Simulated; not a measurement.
# LiIrF5: a short molecular-dynamics run

A trajectory of LiIrF5, a defect cell with 7 atoms that was not relaxed first: 20 steps of 1.5 fs under a Nosé-Hoover thermostat at 2000 K.

All numbers below are computed with an electronic-structure code (DFT PBE+U, plane waves, PAW, scalar-relativistic, no spin polarisation).

## Step 1: The structure to begin with

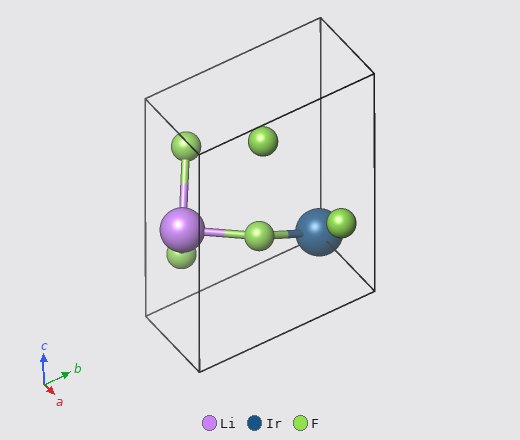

The starting structure, seen slightly off an axis (lithium purple, iridium blue, fluorine green). Each atom of the cell is drawn once.

Coordinates:

```cif
data_structure
_symmetry_space_group_name_H-M 'P 1'
_symmetry_Int_Tables_number 1
_cell_length_a 5.1121
_cell_length_b 5.1314
_cell_length_c 5.4797
_cell_angle_alpha 61.478
_cell_angle_beta 90.397
_cell_angle_gamma 60.733
_cell_volume 104.62
loop_
_atom_site_label
_atom_site_type_symbol
_atom_site_fract_x
_atom_site_fract_y
_atom_site_fract_z
_atom_site_occupancy
Li1 Li 0.48413 0.03591 0.48605 1
Ir1 Ir 0.98898 0.96781 0.00030 1
F1 F 0.23627 0.13393 0.76919 1
F2 F 0.61169 0.45793 0.76851 1
F3 F 0.76666 0.85532 0.28411 1
F4 F 0.36982 0.50922 0.25193 1
F5 F 0.10242 0.14772 0.23531 1
```

## Step 2: Dynamics

The input, input.yaml:

```yaml
crystal:
  lattice:
    - [2.57958, 4.413523, -0.00348]
    - [-2.598824, 4.424633, 0.015947]
    - [-2.609842, 1.485037, 4.583718]
  atoms:
    - { symbol: Li, position: [0.484131, 0.03591, 0.486051] }
    - { symbol: Ir, position: [0.988982, 0.967805, 0.000302] }
    - { symbol: F, position: [0.236273, 0.133933, 0.769191] }
    - { symbol: F, position: [0.611691, 0.457926, 0.768513] }
    - { symbol: F, position: [0.766664, 0.855318, 0.284113] }
    - { symbol: F, position: [0.369818, 0.509218, 0.25193] }
    - { symbol: F, position: [0.10242, 0.147715, 0.235308] }
kpoints:
  mp_grid: { grid: [4, 4, 3] }
magnetization:
  spin_polarized: false
scf:
  occupations: { method: fermi_dirac, width: 0.05 }
  mixing: { algorithm: msr1, beta: 0.2, ndim: 8 }
hamiltonian:
  pseudopotentials: { kind: paw }
  xc: pbe
  hubbard: { sites: [{ species: Ir, l: d, u_eff: 5.0 }], double_counting: fll }
basis:
  ecutwfc: 420
  ecutrho_ratio: 9
md:
  timestep: 1.5
  n_steps: 20
  ensemble: nvt_nose_hoover
  temperature: 2000.0
  initial_velocities: maxwell_boltzmann
  seed: 862433
```

Started as:

```sh
> dft run input.yaml --threads 2 --pin off --max-ram 2560MiB --backend cpu --events-out ev --progress --plain --runs-dir out
```

The log of the run:

```text
Warning: md: disabling space-group detection — thermal motion breaks the input geometry's symmetry, so no spatial operation reduces the k-mesh or symmetrises the density; time reversal is kept, so that k and −k are solved as one point where they differ and the mesh holds both, and exact exchange and, on two spinor components, a DFT+U term hold to it where the run has them: on two components no moment then forms, and a state that bears one, which a typed moment (crystal.atoms[].spin; refused beside efield: under a hybrid functional) reaches, can lie lower, under hf by electronvolts; crystal.symmetry.detect: false (a key that needs symmetry detection or time reversal refuses this as the deck is read) with time_reversal: false beside it drops time reversal too
Warning: RAYON_NUM_THREADS=2 ignored (pool sized by the plan → 2); use --threads N
Li: projections on atomic orbitals take those of the free atom 1s2 2s1, of charge +0.00 (hamiltonian.pseudopotentials.projection_atoms); the dataset's partial waves leave at most 8.9e-11 of an orbital's norm unspanned inside its sphere
Ir: projections on atomic orbitals take those of the free atom [Kr 4d10 4f14] 5s2 5p6 5d7 6s2, of charge +0.00 (hamiltonian.pseudopotentials.projection_atoms); the dataset's partial waves leave at most 8.4e-5 of an orbital's norm unspanned inside its sphere
F: projections on atomic orbitals take those of the free atom [He] 2s2 2p5, of charge +0.00 (hamiltonian.pseudopotentials.projection_atoms); the dataset's partial waves leave at most 1.6e-8 of an orbital's norm unspanned inside its sphere
Engine: dft, aarch64-unknown-linux-gnu
Pseudopotentials: kind: paw
Pseudopotential: Li, paw, valence charge 3, recommended cutoff 420 eV (normal), Li.paw
Pseudopotential: Ir, paw, valence charge 17, recommended cutoff 420 eV (normal), Ir.paw
Pseudopotential: F, paw, valence charge 7, recommended cutoff 420 eV (normal), F.paw
Functional definition: PBE
  parameter kappa = 0.804
  parameter beta = 0.06672455060314922
  exchange = pbe_x(kappa = kappa, mu = beta*pi^2/3)
  correlation = pbe_c(beta = beta)
Crystal: 7 atoms, lattice volume = 104.621 Å³
Basis set: ecut = 420 eV, 2053 PW (Γ), exchange–correlation on 108×108×120 points (8 copies of the dense FFT grid, shifted against one another)
Bands: 35, of which v1, the nominal top of the filled ones, is band 28 counted from 1 (27 counted from 0)
Symmetry: 1 space group operations
k-points: 26 of 48 (time reversal used)
Non-local potential: Li, projectors of the file, l = 0: 3, l = 1: 2, l = 2: 1
Non-local potential: Ir, projectors of the file, l = 0: 3, l = 1: 2, l = 2: 2, l = 3: 1
Non-local potential: F, projectors of the file, l = 0: 2, l = 1: 2, l = 2: 1
PAW form: soft (Blöchl's): semilocal exchange-correlation on the pseudo side does not see the compensation charge
PAW one-centre angular grid: Li, 110 points (default); XC on 64 Gauss nodes
PAW one-centre angular grid: Ir, 590 points (default); XC on 64 Gauss nodes
PAW one-centre angular grid: F, 110 points (default); XC on 64 Gauss nodes
Initial density: superposition of atomic densities (chi_scale 0.1, normalization cell, long waves of neutral atoms under a Hubbard term (reshape's long-wave potential 0.12 eV rms, cloud 1.98 Å wide))
Initial wavefunctions: pseudopotential atomic-orbital guess
Functional: x = pbe(κ = 0.804, μ = 0.2195149727645171), c = pbe(β = 0.06672455060314922)
SCF iter   1: F=—  HF=-16181.434932 eV  |F-HF|=—  |Δ(HF+E_count)|=         —  Δρ=1.99e-1  dr2=4.99e1  ethr=3.10e-3  ⟨swp⟩=6.0  Hψ=3724  notcnv=0
preconditioner: auto → LDOS  [metal: Δε(μ)=0.005 eV  Ē_g=13.863 eV  σ=0.050 eV  W_gap=0.03  n_scr=24 (ndim 8)  ℏωp=24.4 eV  f_vac=0.145  D(μ)=8.79/eV (n_scr^D=112)  β=0.2 kept]
SCF iter   2: F=—  HF=-16179.840590 eV  |F-HF|=—  |Δ(HF+E_count)|=    1.59e0  Δρ=1.76e-1  dr2=3.96e1  ethr=3.10e-3  ⟨swp⟩=2.0  Hψ=1235  notcnv=0  defer=39
SCF iter   3: F=—  HF=-16174.259120 eV  |F-HF|=—  |Δ(HF+E_count)|=    5.58e0  Δρ=8.31e-2  dr2=2.69e0  ethr=3.10e-3  ⟨swp⟩=3.0  Hψ=1859  notcnv=0  defer=39
SCF iter   4: F=—  HF=-16175.807218 eV  |F-HF|=—  |Δ(HF+E_count)|=    1.55e0  Δρ=6.08e-2  dr2=1.99e0  ethr=3.10e-3  ⟨swp⟩=2.3  Hψ=1657  notcnv=0  defer=42
SCF iter   5: F=—  HF=-16175.629937 eV  |F-HF|=—  |Δ(HF+E_count)|=   1.77e-1  Δρ=5.17e-2  dr2=1.62e0  ethr=3.10e-3  ⟨swp⟩=2.8  Hψ=1688  notcnv=0  defer=38
SCF iter   6: F=—  HF=-16175.445591 eV  |F-HF|=—  |Δ(HF+E_count)|=   1.84e-1  Δρ=2.96e-2  dr2=3.49e-1  ethr=2.94e-3  ⟨swp⟩=2.0  Hψ=1317  notcnv=0  defer=55
SCF iter   7: F=—  HF=-16175.475292 eV  |F-HF|=—  |Δ(HF+E_count)|=   2.97e-2  Δρ=1.95e-2  dr2=1.62e-1  ethr=6.34e-4  ⟨swp⟩=2.0  Hψ=974  notcnv=0  defer=59
SCF iter   8: F=—  HF=-16175.501320 eV  |F-HF|=—  |Δ(HF+E_count)|=   2.60e-2  Δρ=1.12e-2  dr2=3.09e-2  ethr=2.94e-4  ⟨swp⟩=2.1  Hψ=1209  notcnv=0  defer=58
SCF iter   9: F=—  HF=-16175.514560 eV  |F-HF|=—  |Δ(HF+E_count)|=   1.32e-2  Δρ=7.77e-3  dr2=1.27e-2  ethr=5.62e-5  ⟨swp⟩=2.0  Hψ=1066  notcnv=0  defer=57
SCF iter  10: F=—  HF=-16175.522661 eV  |F-HF|=—  |Δ(HF+E_count)|=   8.10e-3  Δρ=4.59e-3  dr2=4.29e-3  ethr=2.31e-5  ⟨swp⟩=2.0  Hψ=1031  notcnv=0  defer=57
SCF iter  11: F=—  HF=-16175.525258 eV  |F-HF|=—  |Δ(HF+E_count)|=   2.60e-3  Δρ=2.64e-3  dr2=1.60e-3  ethr=7.80e-6  ⟨swp⟩=1.0  Hψ=854  notcnv=0  defer=57
SCF iter  12: F=—  HF=-16175.528499 eV  |F-HF|=—  |Δ(HF+E_count)|=   3.24e-3  Δρ=1.47e-3  dr2=5.00e-4  ethr=2.92e-6  ⟨swp⟩=1.3  Hψ=860  notcnv=0  defer=57
SCF iter  13: F=—  HF=-16175.529301 eV  |F-HF|=—  |Δ(HF+E_count)|=   8.02e-4  Δρ=1.19e-3  dr2=3.26e-4  ethr=9.10e-7  ⟨swp⟩=2.5  Hψ=1412  notcnv=0  defer=57
SCF iter  14: F=—  HF=-16175.529486 eV  |F-HF|=—  |Δ(HF+E_count)|=   1.84e-4  Δρ=1.06e-3  dr2=2.90e-4  ethr=5.93e-7  ⟨swp⟩=1.0  Hψ=853  notcnv=0  defer=57
SCF iter  15: F=—  HF=-16175.529467 eV  |F-HF|=—  |Δ(HF+E_count)|=   1.87e-5  Δρ=9.28e-4  dr2=2.63e-4  ethr=5.26e-7  ⟨swp⟩=2.0  Hψ=1112  notcnv=0  defer=57
SCF iter  16: F=—  HF=-16175.529465 eV  |F-HF|=—  |Δ(HF+E_count)|=   1.85e-6  Δρ=7.41e-4  dr2=1.76e-4  ethr=4.79e-7  ⟨swp⟩=2.0  Hψ=1113  notcnv=0  defer=57
SCF iter  17: F=—  HF=-16175.529468 eV  |F-HF|=—  |Δ(HF+E_count)|=   2.44e-6  Δρ=5.13e-4  dr2=7.47e-5  ethr=3.20e-7  ⟨swp⟩=2.0  Hψ=1113  notcnv=0  defer=57
SCF iter  18: F=—  HF=-16175.529486 eV  |F-HF|=—  |Δ(HF+E_count)|=   1.82e-5  Δρ=3.57e-4  dr2=3.15e-5  ethr=1.36e-7  ⟨swp⟩=1.7  Hψ=879  notcnv=0  defer=57
SCF iter  19: F=—  HF=-16175.529517 eV  |F-HF|=—  |Δ(HF+E_count)|=   3.09e-5  Δρ=2.55e-4  dr2=1.85e-5  ethr=5.73e-8  ⟨swp⟩=1.0  Hψ=853  notcnv=0  defer=57
SCF iter  20: F=—  HF=-16175.529527 eV  |F-HF|=—  |Δ(HF+E_count)|=   1.01e-5  Δρ=2.00e-4  dr2=1.26e-5  ethr=3.36e-8  ⟨swp⟩=1.0  Hψ=853  notcnv=0  defer=57
SCF iter  21: F=—  HF=-16175.529530 eV  |F-HF|=—  |Δ(HF+E_count)|=   3.07e-6  Δρ=1.51e-4  dr2=8.69e-6  ethr=2.29e-8  ⟨swp⟩=1.0  Hψ=853  notcnv=0  defer=57
SCF iter  22: F=—  HF=-16175.529530 eV  |F-HF|=—  |Δ(HF+E_count)|=   3.73e-8  Δρ=1.21e-4  dr2=6.09e-6  ethr=1.58e-8  ⟨swp⟩=1.0  Hψ=853  notcnv=0  defer=57
SCF iter  23: F=—  HF=-16175.529530 eV  |F-HF|=—  |Δ(HF+E_count)|=   4.62e-7  Δρ=8.88e-5  dr2=3.31e-6  ethr=1.11e-8  ⟨swp⟩=1.0  Hψ=853  notcnv=0  defer=57
SCF iter  24: F=—  HF=-16175.529530 eV  |F-HF|=—  |Δ(HF+E_count)|=   4.01e-7  Δρ=7.06e-5  dr2=1.73e-6  ethr=6.02e-9  ⟨swp⟩=2.0  Hψ=1014  notcnv=0  defer=57
SCF iter  25: F=—  HF=-16175.529530 eV  |F-HF|=—  |Δ(HF+E_count)|=   4.89e-7  Δρ=6.90e-5  dr2=1.83e-6  ethr=3.15e-9  ⟨swp⟩=2.0  Hψ=1269  notcnv=0  defer=57
SCF iter  26: F=—  HF=-16175.529531 eV  |F-HF|=—  |Δ(HF+E_count)|=   1.83e-7  Δρ=6.22e-5  dr2=1.51e-6  ethr=3.15e-9  ⟨swp⟩=2.0  Hψ=1269  notcnv=0  defer=57
SCF iter  27: F=—  HF=-16175.529531 eV  |F-HF|=—  |Δ(HF+E_count)|=   2.06e-8  Δρ=5.48e-5  dr2=1.18e-6  ethr=2.74e-9  ⟨swp⟩=1.0  Hψ=853  notcnv=0  defer=57
SCF iter  28: F=—  HF=-16175.529530 eV  |F-HF|=—  |Δ(HF+E_count)|=   1.35e-7  Δρ=4.50e-5  dr2=8.35e-7  ethr=2.14e-9  ⟨swp⟩=1.0  Hψ=853  notcnv=0  defer=57
SCF iter  29: F=—  HF=-16175.529530 eV  |F-HF|=—  |Δ(HF+E_count)|=   5.14e-8  Δρ=3.07e-5  dr2=4.21e-7  ethr=1.52e-9  ⟨swp⟩=1.0  Hψ=853  notcnv=0  defer=57
SCF iter  30: F=—  HF=-16175.529530 eV  |F-HF|=—  |Δ(HF+E_count)|=   4.13e-8  Δρ=2.34e-5  dr2=1.98e-7  ethr=7.65e-10  ⟨swp⟩=1.1  Hψ=855  notcnv=0  defer=57
SCF iter  31: F=—  HF=-16175.529530 eV  |F-HF|=—  |Δ(HF+E_count)|=   5.20e-8  Δρ=2.08e-5  dr2=1.63e-7  ethr=3.61e-10  ⟨swp⟩=1.0  Hψ=853  notcnv=0  defer=57
SCF iter  32: F=—  HF=-16175.529530 eV  |F-HF|=—  |Δ(HF+E_count)|=  2.15e-10  Δρ=1.65e-5  dr2=1.03e-7  ethr=2.97e-10  ⟨swp⟩=1.0  Hψ=853  notcnv=0  defer=57
SCF iter  33: F=-16175.529530 eV  HF=-16175.529530 eV  |F-HF|=3.68e-8  |Δ(HF+E_count)|=   7.67e-9  Δρ=1.33e-5  dr2=7.59e-8  ethr=1.82e-10  ⟨swp⟩=4.0  Hψ=2691  notcnv=0
SCF 1 converged in 33 iterations: F = -16175.529530 eV  dr2 = 7.59e-8
md step     0: t =     0.00 fs  T =  2000.0 K  F+E_penalty+E_count = -16175.52953046 eV  E_kin = 1.551120 eV  conserved = -16173.97841047 eV  (33 SCF iters)
Initial density: handed on by an earlier stage of this run
Initial wavefunctions: those handed on with the density
iter 1 solved again at ethr=2.49e-5 eV; its pass at ethr=3.10e-3 eV (dr2=1.37e-2 eV) is discarded
SCF iter   1: F=—  HF=-16175.479715 eV  |F-HF|=—  |Δ(HF+E_count)|=         —  Δρ=6.50e-3  dr2=1.36e-2  ethr=2.49e-5  ⟨swp⟩=2.0  Hψ=4116  notcnv=0
preconditioner: auto → LDOS  [metal: Δε(μ)=0.006 eV  Ē_g=14.428 eV  σ=0.050 eV  W_gap=0.03  n_scr=24 (ndim 8)  ℏωp=24.4 eV  f_vac=0.232  D(μ)=7.00/eV (n_scr^D=64)  β=0.2 kept]
SCF iter   2: F=—  HF=-16175.479763 eV  |F-HF|=—  |Δ(HF+E_count)|=   4.79e-5  Δρ=5.45e-3  dr2=1.00e-2  ethr=2.47e-5  ⟨swp⟩=1.0  Hψ=910  notcnv=0
SCF iter   3: F=—  HF=-16175.479133 eV  |F-HF|=—  |Δ(HF+E_count)|=   6.30e-4  Δρ=1.85e-3  dr2=1.47e-3  ethr=1.82e-5  ⟨swp⟩=2.2  Hψ=1421  notcnv=0
SCF iter   4: F=—  HF=-16175.479557 eV  |F-HF|=—  |Δ(HF+E_count)|=   4.24e-4  Δρ=1.29e-3  dr2=7.27e-4  ethr=2.68e-6  ⟨swp⟩=1.0  Hψ=910  notcnv=0
SCF iter   5: F=—  HF=-16175.479676 eV  |F-HF|=—  |Δ(HF+E_count)|=   1.18e-4  Δρ=1.32e-3  dr2=8.85e-4  ethr=1.32e-6  ⟨swp⟩=2.0  Hψ=1328  notcnv=0
SCF iter   6: F=—  HF=-16175.479478 eV  |F-HF|=—  |Δ(HF+E_count)|=   1.98e-4  Δρ=9.05e-4  dr2=2.38e-4  ethr=1.32e-6  ⟨swp⟩=2.0  Hψ=1326  notcnv=0
```

## Step 3: The log goes on

The log, continued:

```text
SCF iter   7: F=—  HF=-16175.479578 eV  |F-HF|=—  |Δ(HF+E_count)|=   1.01e-4  Δρ=6.46e-4  dr2=1.30e-4  ethr=4.32e-7  ⟨swp⟩=1.0  Hψ=910  notcnv=0
SCF iter   8: F=—  HF=-16175.479609 eV  |F-HF|=—  |Δ(HF+E_count)|=   3.09e-5  Δρ=4.64e-4  dr2=7.45e-5  ethr=2.37e-7  ⟨swp⟩=1.0  Hψ=910  notcnv=0
SCF iter   9: F=—  HF=-16175.479614 eV  |F-HF|=—  |Δ(HF+E_count)|=   4.72e-6  Δρ=2.93e-4  dr2=2.97e-5  ethr=1.35e-7  ⟨swp⟩=1.0  Hψ=910  notcnv=0
SCF iter  10: F=—  HF=-16175.479623 eV  |F-HF|=—  |Δ(HF+E_count)|=   9.74e-6  Δρ=1.78e-4  dr2=8.04e-6  ethr=5.40e-8  ⟨swp⟩=1.0  Hψ=910  notcnv=0
SCF iter  11: F=—  HF=-16175.479633 eV  |F-HF|=—  |Δ(HF+E_count)|=   9.41e-6  Δρ=1.37e-4  dr2=4.71e-6  ethr=1.46e-8  ⟨swp⟩=1.0  Hψ=910  notcnv=0
SCF iter  12: F=—  HF=-16175.479637 eV  |F-HF|=—  |Δ(HF+E_count)|=   4.33e-6  Δρ=1.17e-4  dr2=3.88e-6  ethr=8.57e-9  ⟨swp⟩=1.0  Hψ=910  notcnv=0
SCF iter  13: F=—  HF=-16175.479638 eV  |F-HF|=—  |Δ(HF+E_count)|=   1.06e-6  Δρ=1.01e-4  dr2=3.25e-6  ethr=7.05e-9  ⟨swp⟩=1.0  Hψ=910  notcnv=0
SCF iter  14: F=—  HF=-16175.479639 eV  |F-HF|=—  |Δ(HF+E_count)|=   2.41e-7  Δρ=8.43e-5  dr2=2.80e-6  ethr=5.90e-9  ⟨swp⟩=1.0  Hψ=910  notcnv=0
SCF iter  15: F=—  HF=-16175.479639 eV  |F-HF|=—  |Δ(HF+E_count)|=   4.23e-7  Δρ=8.45e-5  dr2=3.66e-6  ethr=5.08e-9  ⟨swp⟩=2.0  Hψ=1326  notcnv=0
SCF iter  16: F=—  HF=-16175.479638 eV  |F-HF|=—  |Δ(HF+E_count)|=   8.28e-7  Δρ=6.03e-5  dr2=1.33e-6  ethr=5.08e-9  ⟨swp⟩=2.0  Hψ=1326  notcnv=0
SCF iter  17: F=—  HF=-16175.479638 eV  |F-HF|=—  |Δ(HF+E_count)|=   2.61e-7  Δρ=4.38e-5  dr2=7.56e-7  ethr=2.41e-9  ⟨swp⟩=1.0  Hψ=910  notcnv=0
SCF iter  18: F=—  HF=-16175.479639 eV  |F-HF|=—  |Δ(HF+E_count)|=   1.40e-7  Δρ=3.37e-5  dr2=4.94e-7  ethr=1.37e-9  ⟨swp⟩=1.0  Hψ=910  notcnv=0
SCF iter  19: F=—  HF=-16175.479639 eV  |F-HF|=—  |Δ(HF+E_count)|=   1.51e-8  Δρ=2.76e-5  dr2=3.28e-7  ethr=8.98e-10  ⟨swp⟩=1.0  Hψ=910  notcnv=0
SCF iter  20: F=—  HF=-16175.479638 eV  |F-HF|=—  |Δ(HF+E_count)|=   2.85e-8  Δρ=2.25e-5  dr2=2.09e-7  ethr=5.97e-10  ⟨swp⟩=1.0  Hψ=910  notcnv=0
SCF iter  21: F=-16175.479638 eV  HF=-16175.479638 eV  |F-HF|=8.40e-9  |Δ(HF+E_count)|=   1.20e-9  Δρ=1.30e-5  dr2=5.78e-8  ethr=1.82e-10  ⟨swp⟩=2.5  Hψ=3229  notcnv=0
SCF 2 converged in 21 iterations: F = -16175.479638 eV  dr2 = 5.78e-8
md step     1: t =     1.50 fs  T =  1935.8 K  F+E_penalty+E_count = -16175.47963850 eV  E_kin = 1.501339 eV  conserved = -16173.97830226 eV  (21 SCF iters)
[... 24 lines left out ...]
md step     2: t =     3.00 fs  T =  1863.4 K  F+E_penalty+E_count = -16175.42337679 eV  E_kin = 1.445193 eV  conserved = -16173.97821101 eV  (21 SCF iters)
[... 1 line left out ...]
md step     3: t =     4.50 fs  T =  1785.3 K  F+E_penalty+E_count = -16175.36264032 eV  E_kin = 1.384604 eV  conserved = -16173.97813003 eV  (23 SCF iters)
md step     4: t =     6.00 fs  T =  1704.1 K  F+E_penalty+E_count = -16175.29942550 eV  E_kin = 1.321621 eV  conserved = -16173.97802739 eV  (20 SCF iters)
md step     5: t =     7.50 fs  T =  1623.1 K  F+E_penalty+E_count = -16175.23623814 eV  E_kin = 1.258812 eV  conserved = -16173.97785764 eV  (8 SCF iters)
md step     6: t =     9.00 fs  T =  1547.0 K  F+E_penalty+E_count = -16175.17666495 eV  E_kin = 1.199808 eV  conserved = -16173.97759271 eV  (6 SCF iters)
md step     7: t =    10.50 fs  T =  1482.3 K  F+E_penalty+E_count = -16175.12573470 eV  E_kin = 1.149632 eV  conserved = -16173.97724810 eV  (7 SCF iters)
md step     8: t =    12.00 fs  T =  1436.7 K  F+E_penalty+E_count = -16175.08952551 eV  E_kin = 1.114283 eV  conserved = -16173.97691491 eV  (7 SCF iters)
md step     9: t =    13.50 fs  T =  1417.3 K  F+E_penalty+E_count = -16175.07363679 eV  E_kin = 1.099206 eV  conserved = -16173.97675886 eV  (6 SCF iters)
md step    10: t =    15.00 fs  T =  1427.3 K  F+E_penalty+E_count = -16175.08077769 eV  E_kin = 1.106972 eV  conserved = -16173.97693335 eV  (18 SCF iters)
md step    11: t =    16.50 fs  T =  1463.8 K  F+E_penalty+E_count = -16175.10863512 eV  E_kin = 1.135252 eV  conserved = -16173.97746901 eV  (7 SCF iters)
md step    12: t =    18.00 fs  T =  1517.0 K  F+E_penalty+E_count = -16175.14951808 eV  E_kin = 1.176511 eV  conserved = -16173.97822312 eV  (7 SCF iters)
md step    13: t =    19.50 fs  T =  1573.1 K  F+E_penalty+E_count = -16175.19245327 eV  E_kin = 1.220032 eV  conserved = -16173.97894150 eV  (8 SCF iters)
md step    14: t =    21.00 fs  T =  1618.9 K  F+E_penalty+E_count = -16175.22691991 eV  E_kin = 1.255540 eV  conserved = -16173.97937108 eV  (8 SCF iters)
md step    15: t =    22.50 fs  T =  1646.3 K  F+E_penalty+E_count = -16175.24659396 eV  E_kin = 1.276842 eV  conserved = -16173.97936259 eV  (7 SCF iters)
md step    16: t =    24.00 fs  T =  1655.7 K  F+E_penalty+E_count = -16175.25166787 eV  E_kin = 1.284116 eV  conserved = -16173.97890718 eV  (9 SCF iters)
md step    17: t =    25.50 fs  T =  1655.6 K  F+E_penalty+E_count = -16175.24894851 eV  E_kin = 1.284005 eV  conserved = -16173.97815540 eV  (10 SCF iters)
md step    18: t =    27.00 fs  T =  1659.9 K  F+E_penalty+E_count = -16175.24954785 eV  E_kin = 1.287333 eV  conserved = -16173.97739220 eV  (8 SCF iters)
md step    19: t =    28.50 fs  T =  1682.7 K  F+E_penalty+E_count = -16175.26469404 eV  E_kin = 1.305032 eV  conserved = -16173.97692789 eV  (10 SCF iters)
[... 21 lines left out ...]
md step    20: t =    30.00 fs  T =  1732.4 K  F+E_penalty+E_count = -16175.30108766 eV  E_kin = 1.343617 eV  conserved = -16173.97697354 eV  (18 SCF iters)
SCF converged after 18 iterations
Free energy (F): -16175.301088 eV
Harris-Foulkes:  -16175.301088 eV  (|F-HF|=9.95e-8)
Internal energy: -16175.246033 eV  (E = F + TS)
E sigma→0 (E₀):  -16175.273560 eV
Entropy (-TS):   -0.055055 eV (-7.865 meV/atom)
Fermi energy:    2.028178 eV
--- Per-component energies (eV) ---
  E_band       = -792.207041
  E_kinetic    = 1668.722364
  E_local      = -6445.181303  (includes V_loc(G=0)·N_el)
  E_nonlocal   = 408.841913
  E_hartree    = 2488.085231
  E_xc         = -671.663820
  E_vxc        = -816.989160  (∫ρ·V_xc dr)
  E_hubbard    = 3.252162  (on-site DFT+U / exact-exchange correction)
  E_vhub       = -10.624998  (the Hubbard potential's part of the band-sum identity)
  E_paw        = -10245.946174  (= ΣΔE_a)
  E_vpaw       = -573.145329  (= ΣTr[D̂ρ^β])
  E_aug_tail   = -0.000016  (compensation charges beyond the density's cutoff)
  E_ewald      = -3381.356390
  E_smearing   = -0.055055  (= −TS)
  E_closure    = -0.000000  (closes the sum)
  Σ components = -16175.301088   (vs F -16175.301088, Δ=0.00e0)
--- Forces (eV/Å), atoms counted from 1 ---
  atom   1  Li     0.14278101     0.22996704     0.00623146
  atom   2  Ir     1.27557298    -3.06434248    -0.63239839
  atom   3  F      0.73111321    -1.34931400    -0.99767436
  atom   4  F     -0.10993774     0.59074251    -1.04413070
  atom   5  F      1.04780369     0.43117330     0.37982099
  atom   6  F     -0.31807341    -0.41462376    -0.54290089
  atom   7  F     -2.76912247     3.57652011     2.83107729
  max |Σ_I F_I| component: 1.37e-4 eV/Å
Occupation matrices written to <dir>
--- MD trajectory: 20 steps, t = 0.0 → 30.0 fs ---
  final state: T = 1732.4 K   F+E_penalty+E_count = -16175.30108766 eV   E_kin = 1.343617 eV
  conserved energy: peak-to-peak 2.612e-3 eV (3.732e-4 eV/atom) over 30.0 fs
```

Run time: 1.7 min. Hardware: 2 threads of an Arm CPU, shared host; peak memory 0.58 GiB.

[end of part 1 of 2]
